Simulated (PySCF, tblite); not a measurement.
# C6H7AsBN: geometry, infrared bands and NMR shifts

Wanted: the infrared bands and NMR shifts of C6H7AsBN (`C=CCC#CB([AsH2])C#N`), by calculation.

The runs use tblite 0.8.0 and PySCF 2.14.0, with density-fitted response routines of our own; the level of theory stands in each step. All values are computed, except where a source is named. Atoms count from 0, in the outputs and in this text.

## Step 1: The starting structure

16 atoms, charge 0, multiplicity 1; geometry from: force field or distance geometry start.

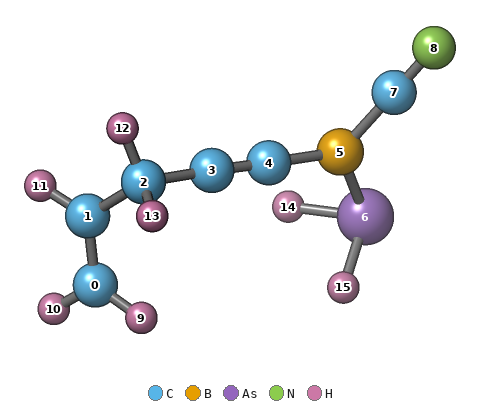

The starting geometry (carbon blue, boron amber, arsenic purple, nitrogen green, hydrogen pink), atoms numbered.

## Step 2: Geometry optimisation with GFN2-xTB

The job: settings as JSON, then the geometry in Å.

```
{"job": {"kind": "relax", "xc": "GFN2-xTB", "basis": "xTB"}, "charge": 0, "multiplicity": 1}
C     -2.319000    -1.475500     0.249100
C     -2.382800    -0.381800    -0.537300
C     -1.768000     0.917500    -0.094700
C     -0.315000     0.832700    -0.062600
C      0.886300     0.740300    -0.009000
B      2.410400     0.626600     0.030000
As     3.292400    -1.189900     0.303800
C      3.290800     1.885300    -0.121800
N      3.945600     2.823100    -0.244600
H     -1.838700    -1.445500     1.221500
H     -2.785900    -2.401700    -0.083700
H     -2.895200    -0.445600    -1.481200
H     -2.064800     1.713600    -0.813700
H     -2.157700     1.206600     0.901100
H      2.371300    -1.853100    -0.766200
H      2.322600    -1.543900     1.498000
```

Launch:

```console
> OMP_NUM_THREADS=1 python probes_run.py task.json out
```

The driver reads the jobs from task.json and runs them one after another.

What it wrote:

```text
step      E/eV     max force
  0    -619.49858    2.139
  1    -619.53083    2.747
  2    -619.60097    0.858
  3    -619.61746    1.197
  4    -619.63960    0.757
  5    -619.64452    1.226
  6    -619.66194    0.344
  7    -619.66895    0.254
  8    -619.67662    0.264
  9    -619.67820    0.131
 10    -619.67896    0.062
 11    -619.67933    0.070
 12    -619.67966    0.068
 13    -619.67984    0.031
 14    -619.67995    0.022
 15    -619.68003    0.032
 16    -619.68012    0.034
 17    -619.68021    0.022
 18    -619.68029    0.020
 19    -619.68034    0.020
 20    -619.68040    0.022
 21    -619.68047    0.027
 22    -619.68057    0.024
 23    -619.68067    0.024
 24    -619.68077    0.022
 25    -619.68084    0.019
 26    -619.68089    0.020
 27    -619.68095    0.019
 28    -619.68101    0.026
 29    -619.68109    0.028
 30    -619.68119    0.028
 31    -619.68132    0.029
 32    -619.68148    0.032
 33    -619.68167    0.031
 34    -619.68183    0.033
 35    -619.68195    0.022
 36    -619.68204    0.026
 37    -619.68213    0.034
 38    -619.68224    0.031
 39    -619.68234    0.026
 40    -619.68242    0.021
 41    -619.68247    0.020
 42    -619.68253    0.026
 43    -619.68262    0.029
 44    -619.68272    0.028
 45    -619.68283    0.032
 46    -619.68295    0.026
 47    -619.68310    0.040
 48    -619.68329    0.045
 49    -619.68346    0.038
 50    -619.68364    0.045
 51    -619.68386    0.065
 52    -619.68427    0.104
 53    -619.68501    0.129
 54    -619.68609    0.114
 55    -619.68743    0.108
 56    -619.68896    0.114
 57    -619.68143    0.446
 58    -619.69115    0.179
 59    -619.69214    0.118
 60    -619.69467    0.125
 61    -619.69570    0.086
 62    -619.69686    0.090
 63    -619.69797    0.070
 64    -619.69876    0.107
 65    -619.69962    0.092
 66    -619.70033    0.079
 67    -619.70113    0.060
 68    -619.70176    0.099
 69    -619.70288    0.127
 70    -619.70443    0.141
 71    -619.70613    0.093
 72    -619.70514    0.227
 73    -619.70794    0.094
 74    -619.70845    0.063
 75    -619.70918    0.078
 76    -619.70983    0.060
 77    -619.71222    0.084
 78    -619.71353    0.106
 79    -619.71471    0.177
 80    -619.71573    0.161
 81    -619.71838    0.118
 82    -619.72190    0.112
 83    -619.72584    0.153
 84    -619.72833    0.150
 85    -619.73100    0.185
 86    -619.73452    0.144
 87    -619.73694    0.178
 88    -619.73902    0.174
 89    -619.74205    0.143
 90    -619.74768    0.137
 91    -619.75221    0.359
 92    -619.75985    0.210
 93    -619.76912    0.214
 94    -619.77460    0.312
 95    -619.77711    0.451
 96    -619.78574    0.231
 97    -619.79112    0.135
 98    -619.79631    0.148
 99    -619.79809    0.135
100    -619.79948    0.133
101    -619.80163    0.098
102    -619.80293    0.102
103    -619.80537    0.117
104    -619.80676    0.124
105    -619.80779    0.129
106    -619.80885    0.126
107    -619.81058    0.145
108    -619.81169    0.153
109    -619.81259    0.091
110    -619.81327    0.099
111    -619.81402    0.104
112    -619.81536    0.135
113    -619.81710    0.137
114    -619.81917    0.135
115    -619.82108    0.104
116    -619.82275    0.112
117    -619.82402    0.094
118    -619.82380    0.173
119    -619.82565    0.063
120    -619.82607    0.082
121    -619.82645    0.037
122    -619.82662    0.046
123    -619.82676    0.030
124    -619.82685    0.023
125    -619.82694    0.030
126    -619.82703    0.056
127    -619.82714    0.051
128    -619.82725    0.043
129    -619.82738    0.026
130    -619.82752    0.044
131    -619.82767    0.067
132    -619.82781    0.053
133    -619.82794    0.035
134    -619.82806    0.021
135    -619.82817    0.024
136    -619.82827    0.034
137    -619.82838    0.022
138    -619.82847    0.018
139    -619.82855    0.021
140    -619.82863    0.023
141    -619.82875    0.029
142    -619.82892    0.038
143    -619.82913    0.039
144    -619.82934    0.034
145    -619.82951    0.037
146    -619.82970    0.041
147    -619.82996    0.044
148    -619.83046    0.094
149    -619.83105    0.130
150    -619.83176    0.152
151    -619.83212    0.142
152    -619.83278    0.067
153    -619.83307    0.044
154    -619.83329    0.049
155    -619.83334    0.019
156    -619.83338    0.011
157    -619.83341    0.012
158    -619.83342    0.015
159    -619.83344    0.016
160    -619.83347    0.013
161    -619.83349    0.010
162    -619.83351    0.007
```

Along the way: (not every step is listed)

| step | energy from step 0 (eV) | largest force (eV/Å) |
| --- | --- | --- |
| 0 | 0.0000 | 2.1394 |
| 1 | -0.0323 | 2.7475 |
| 2 | -0.1024 | 0.8576 |
| 3 | -0.1189 | 1.1969 |
| 4 | -0.1410 | 0.7572 |
| 5 | -0.1459 | 1.2263 |
| 6 | -0.1634 | 0.3443 |
| 7 | -0.1704 | 0.2537 |
| 8 | -0.1780 | 0.2640 |
| 22 | -0.1820 | 0.0240 |
| 36 | -0.1835 | 0.0264 |
| 50 | -0.1851 | 0.0447 |
| 64 | -0.2002 | 0.1072 |
| 78 | -0.2150 | 0.1058 |
| 92 | -0.2613 | 0.2096 |
| 106 | -0.3103 | 0.1264 |
| 120 | -0.3275 | 0.0817 |
| 134 | -0.3295 | 0.0213 |
| 148 | -0.3319 | 0.0942 |
| 157 | -0.3348 | 0.0121 |
| 158 | -0.3348 | 0.0149 |
| 159 | -0.3349 | 0.0158 |
| 160 | -0.3349 | 0.0134 |
| 161 | -0.3349 | 0.0100 |
| 162 | -0.3349 | 0.0070 |

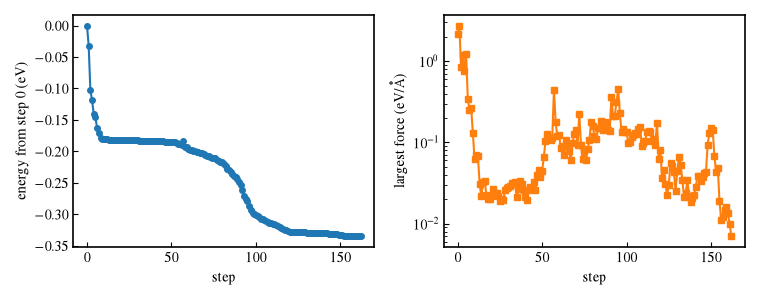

Energy and force, step by step.

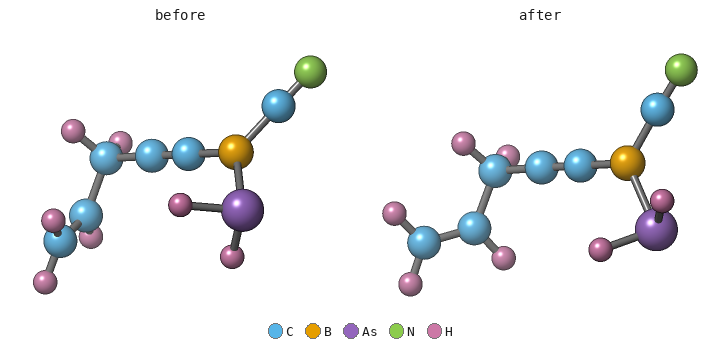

Before and after, at one scale.

Distances of close pairs at the start and the end, largest changes first:

| bond | before (Å) | after (Å) | change (Å) |
| --- | --- | --- | --- |
| As6–H15 | 1.579 | 1.501 | -0.077 |
| As6–H14 | 1.560 | 1.503 | -0.056 |
| C4–B5 | 1.529 | 1.488 | -0.041 |
| C0–C1 | 1.349 | 1.318 | -0.030 |
| B5–C7 | 1.544 | 1.515 | -0.028 |
| B5–As6 | 2.038 | 2.018 | -0.020 |
| C2–H12 | 1.113 | 1.097 | -0.016 |
| C2–H13 | 1.108 | 1.094 | -0.013 |

The next job starts from the end point, and lists it.

## Step 3: Harmonic vibrations with GFN2-xTB

The job: settings as JSON, then the geometry in Å.

```
{"job": {"kind": "ir", "xc": "GFN2-xTB", "basis": "xTB"}, "charge": 0, "multiplicity": 1}
C     -3.140296    -1.262555     0.273173
C     -2.322744    -0.565138    -0.490800
C     -1.739827     0.763832    -0.100946
C     -0.295067     0.725236    -0.106203
C      0.915818     0.667305    -0.117263
B      2.401383     0.591227    -0.109393
As     3.397083    -1.100113    -0.578997
C      3.205970     1.842719     0.178301
N      3.860217     2.762616     0.400534
H     -3.449499    -0.913249     1.245451
H     -3.541441    -2.210949    -0.040266
H     -2.018119    -0.934476    -1.461297
H     -2.065310     1.534881    -0.809734
H     -2.081010     1.054202     0.897444
H      2.498871    -1.977052     0.248331
H      4.366371    -0.969541     0.560254
```

What it wrote:

```text
mode    cm-1     km/mol
  1      14.6      1.85
  2      33.6      0.34
  3      55.6      0.48
  4      84.6      4.27
  5      95.6      1.68
  6     117.5      1.17
  7     143.0      0.57
  8     223.3     19.88
  9     275.6      2.33
 10     338.2      1.36
 11     349.9      1.66
 12     392.7      4.61
 13     418.5      3.39
 14     430.8     15.96
 15     470.7      2.17
 16     626.7      9.43
 17     645.2      8.53
 18     668.7     20.67
 19     824.3     46.60
 20     875.3     10.26
 21     902.5      5.79
 22     939.7      6.28
 23     995.1     96.19
 24    1002.7    138.86
 25    1019.9     14.72
 26    1084.3      9.10
 27    1164.6      5.83
 28    1229.5      6.44
 29    1269.6     10.45
 30    1303.2      1.18
 31    1406.3     11.63
 32    1419.5      4.63
 33    1718.1     16.06
 34    1901.0    551.60
 35    1914.2    708.18
 36    2268.1    322.85
 37    2315.5     93.42
 38    2915.4     18.18
 39    2952.4     15.67
 40    3062.0     27.21
 41    3096.4     26.61
 42    3128.3     44.07
```

Which atoms move in the most intense modes:

| cm⁻¹ | km/mol | atoms |
| --- | --- | --- |
| 824 | 46.6 | B5 53 %, C2 21 % |
| 995 | 96.2 | H14 22 %, B5 22 %, H15 20 %, C2 11 % |
| 1003 | 138.9 | H15 29 %, H14 28 %, B5 22 % |
| 1901 | 551.6 | H14 95 % |
| 1914 | 708.2 | H15 95 % |
| 2268 | 322.9 | C3 51 %, C4 47 % |
| 2316 | 93.4 | C7 58 %, N8 41 % |
| 3128 | 44.1 | H10 75 %, H9 15 % |

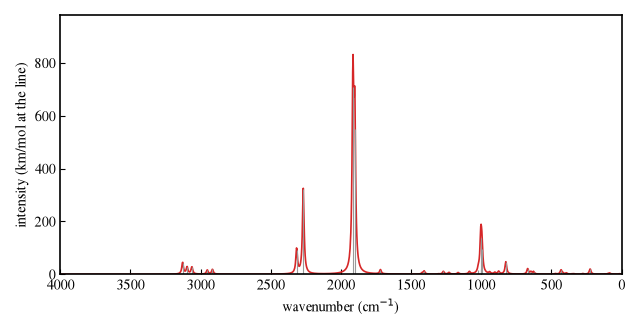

The infrared spectrum from these modes, unscaled. Lines are broadened to a width of 14 cm⁻¹ (Lorentzian).

## Step 4: Shielding tensors: PBE0/pcSseg-1

Settings changed since step 3:

```diff
@@ -1,2 +1,2 @@
-{"job": {"kind": "ir", "xc": "GFN2-xTB", "basis": "xTB"}, "charge": 0, "multiplicity": 1}
+{"job": {"kind": "nmr", "xc": "PBE0", "basis": "pcSseg-1"}, "charge": 0, "multiplicity": 1}
 C     -3.140296    -1.262555     0.273173
```

Method: GIAO PBE0/pcSseg-1 NMR shielding, non-relativistic, gas phase.

What it wrote:

```text
coarse grid: 66016 points
cycle   1  E = -2547.2423711366  dE =  3.180e-01  |g| = 8.020e-01  |ddm| = 4.131e+00
cycle   2  E = -2547.1765574232  dE =  6.581e-02  |g| = 8.540e-01  |ddm| = 1.062e+00
cycle   3  E = -2547.2771592080  dE = -1.006e-01  |g| = 3.903e-01  |ddm| = 7.377e-01
cycle   4  E = -2547.3094303732  dE = -3.227e-02  |g| = 8.546e-02  |ddm| = 2.585e-01
cycle   5  E = -2547.3104629450  dE = -1.033e-03  |g| = 3.978e-02  |ddm| = 8.704e-02
cycle   6  E = -2547.3108370478  dE = -3.741e-04  |g| = 9.942e-03  |ddm| = 3.307e-02
cycle   7  E = -2547.3108631587  dE = -2.611e-05  |g| = 2.274e-03  |ddm| = 1.308e-02
cycle   8  E = -2547.3108646266  dE = -1.468e-06  |g| = 5.193e-04  |ddm| = 3.357e-03
final grid: 140128 points
cycle   9  E = -2547.3108589065  dE = -7.003e-09  |g| = 6.215e-04  |ddm| = 2.847e-03
cycle  10  E = -2547.3108587259  dE =  1.807e-07  |g| = 1.027e-03  |ddm| = 1.491e-03
cycle  11  E = -2547.3108589954  dE = -2.695e-07  |g| = 2.824e-04  |ddm| = 9.375e-04
cycle  12  E = -2547.3108590147  dE = -1.929e-08  |g| = 3.670e-05  |ddm| = 2.146e-04
cycle  13  E = -2547.3108590150  dE = -2.856e-10  |g| = 1.292e-05  |ddm| = 3.008e-05
converged SCF energy = -2547.3108590150

GIAO shielding tensors (ppm)
atom      isotropic    diamagn.    paramagn.     s11        s22        s33       span
  0 C       61.658     253.209    -191.551    -50.747     77.264    158.458    209.205
  1 C       46.066     257.513    -211.447    -75.331     58.554    154.974    230.305
  2 C      155.018     249.539     -94.522    144.325    150.787    169.941     25.615
  3 C       20.640     274.864    -254.224    -29.007     -5.518     96.446    125.453
  4 C       86.040     258.774    -172.734    -11.029      8.700    260.449    271.479
  5 B       33.987     193.285    -159.298    -84.714     53.295    133.381    218.095
  6 As    1702.801    2878.179   -1175.378   1396.216   1737.616   1974.570    578.354
  7 C       57.102     259.689    -202.587    -64.870    -59.811    295.986    360.857
  8 N     -133.027     337.226    -470.253   -287.731   -228.914    117.562    405.293
  9 H       26.172      30.724      -4.553     22.754     25.752     30.009      7.256
 10 H       26.190      28.579      -2.389     23.378     25.339     29.854      6.476
 11 H       25.517      31.913      -6.396     23.468     24.825     28.259      4.791
 12 H       27.919      28.498      -0.579     23.618     26.839     33.300      9.682
 13 H       28.208      31.134      -2.925     24.415     27.865     32.345      7.930
 14 H       28.271      30.746      -2.475     21.029     24.835     38.949     17.920
 15 H       28.212      27.533       0.679     21.353     23.935     39.349     17.996
```

Wall time 81 s (1 thread of Arm Neoverse N1, shared host); peak memory 1 GiB.

The references, computed at this level on geometries of the same kind, shield at (ppm): ¹H TMS 31.72, ¹³C TMS 186.9, ¹⁵N NH3 267.7, ¹¹B BF3·OEt2 100.1, ⁷⁵As AsH3 1989. Their shielding less the atom's gives the shift. The references are single molecules in the gas phase, so shifts against H2O, NH3, PH3, H3PO4 or CFCl3 are not on the usual liquid scales and can be off by tens of ppm. Shifts against hydride references such as AlH4− lie on their own scale. Atoms listed in one row are averaged.

| atoms | environment | σ (ppm) | δ (ppm) |
| --- | --- | --- | --- |
| C3 | alkyne carbon | 20.6 | 166.3 |
| C1 | alkene CH | 46.1 | 140.9 |
| C7 | nitrile carbon | 57.1 | 129.8 |
| C0 | terminal =CH2 carbon | 61.7 | 125.3 |
| C4 | alkyne carbon | 86.0 | 100.9 |
| C2 | allylic sp3 CH2 | 155.0 | 31.9 |
| H11 | hydrogen on an alkene CH | 25.52 | 6.20 |
| H9 | hydrogen on a terminal =CH2 carbon | 26.17 | 5.55 |
| H10 | hydrogen on a terminal =CH2 carbon | 26.19 | 5.53 |
| H12, H13 | hydrogen on an allylic sp3 CH2 | 28.06 | 3.65 |
| H14, H15 | hydrogen on an arsenic bonded to B | 28.24 | 3.48 |
| B5 | boron bonded to 2 C, As | 34.0 | 66.1 |
| As6 | arsenic bonded to B, 2 H | 1703 | 286 |
| N8 | nitrile nitrogen | -133.0 | 400.8 |

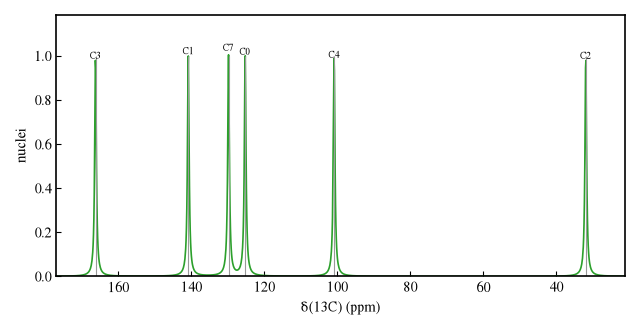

¹³C lines at the computed shifts, without couplings. Lines are broadened to a width of 0.54 ppm (Lorentzian).

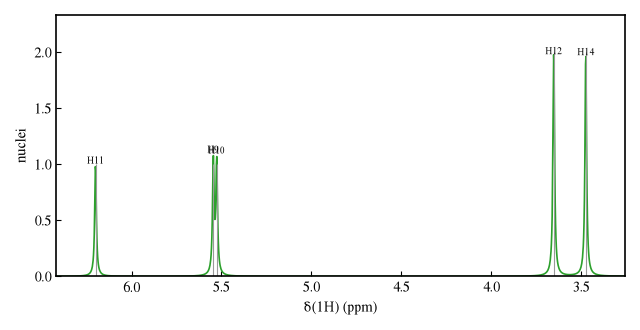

¹H lines at the computed shifts, without couplings. Lines are broadened to a width of 0.01 ppm (Lorentzian).

Charges from the same density, by scheme (e):

| atoms | Mulliken | IAO | Hirshfeld | ESP fit |
| --- | --- | --- | --- | --- |
| C0 | -0.14 | -0.31 | -0.10 | -0.58 |
| C1 | -0.23 | -0.13 | -0.03 | 0.05 |
| C2 | -0.16 | -0.28 | -0.04 | -0.24 |
| C3 | -0.03 | 0.05 | 0.02 | 0.20 |
| C4 | -0.26 | -0.16 | -0.14 | -0.45 |
| B5 | 0.48 | 0.00 | 0.13 | 0.35 |
| As6 | -0.21 | 0.16 | 0.09 | -0.14 |
| C7 | -0.07 | 0.05 | 0.00 | 0.22 |
| N8 | -0.22 | -0.19 | -0.19 | -0.39 |

Mulliken charges:

C0 -0.14; C1 -0.23; C2 -0.16; C3 -0.03; C4 -0.26; B5 0.48; As6 -0.21; C7 -0.07; N8 -0.22; H9 0.12; H10 0.13; H11 0.12; H12 0.18; H13 0.16; H14 0.07; H15 0.08

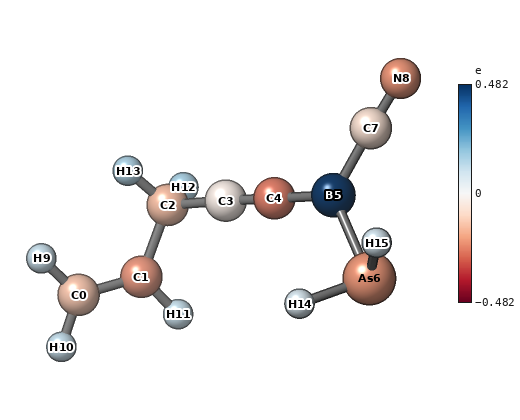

Mulliken charges, as colours on the atoms.

Mayer bond orders: C0–C1 2.00, C1–C2 1.04, C2–C3 1.06, C3–C4 2.53, C4–B5 1.12, B5–As6 1.01, B5–C7 0.94, C7–N8 2.87.

## Step 5: What came out

| quantity | value |
| --- | --- |
| strongest single infrared mode (GFN2-xTB) | 1914 cm⁻¹, 708 km/mol |
| zero-point energy (GFN2-xTB) | 65.9 kcal/mol |
| ¹³C shifts against TMS (PBE0/pcSseg-1) | 166.3, 140.9, 129.8, 125.3, 100.9, 31.9 ppm |
| ¹H shifts against TMS (PBE0/pcSseg-1, means over atoms taken as alike) | 6.20, 5.55, 5.53, 3.65, 3.48 ppm |
| ¹¹B shifts against BF3·OEt2 (PBE0/pcSseg-1) | 66.1 ppm |
| ⁷⁵As shifts against AsH3 (PBE0/pcSseg-1) | 286 ppm |
| ¹⁵N shifts against NH3 (PBE0/pcSseg-1) | 400.8 ppm |

The optimisation took 162 steps and gained 0.335 eV; among the close pairs (by a distance rule), As6–H15 changed most, from 1.579 to 1.501 Å. All 42 modes are real, so the xTB geometry is a minimum. The strongest single mode, at 1914 cm⁻¹, moves mainly H15. Unscaled tight-binding wavenumbers are off by several per cent, some by more. Its intensities can rank the bands wrongly. H11 (hydrogen on an alkene CH) lies farthest downfield among hydrogen, at 6.20 ppm; olefinic region. At PBE0/pcSseg-1: The largest span, 578 ppm, is at As6, where the paramagnetic term is -1175 ppm. Spin-orbit coupling is left out, which matters for shieldings and couplings at and beside the heavy atoms.
